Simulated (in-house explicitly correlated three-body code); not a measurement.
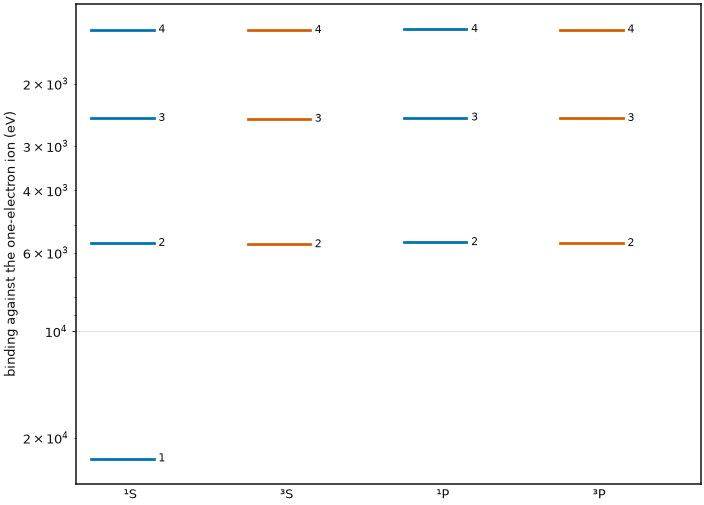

Two electrons around a point charge Z = 41.628. Computed variationally in 260 exponentially correlated functions with an in-house code, non-relativistic, converged to about 10⁻⁸ of the energy. The plot shows the bound S and P states that converged, by term and principal number n, on a logarithmic scale of binding.

### Describe the level scheme.

The ground state is bound by 22.87 keV. The n = 2 states drawn run, from the deepest, 2 ³S (5683 eV), 2 ³P (5641 eV), 2 ¹S (5635 eV), 2 ¹P (5604 eV). Exchange puts 2 ³S below 2 ¹S by 47.9 eV and 2 ³P below 2 ¹P by 36.4 eV. Quantum defects n − (Z − 1)/√(2 E(binding)): 2 ³S 0.012, 2 ³P 0.005, 2 ¹S 0.004, 2 ¹P −0.002.

Time and hardware: the calculation behind this took 21 s of wall time on one thread of AMD EPYC 9R14 (Zen 4). The host was shared, so the time is rough.
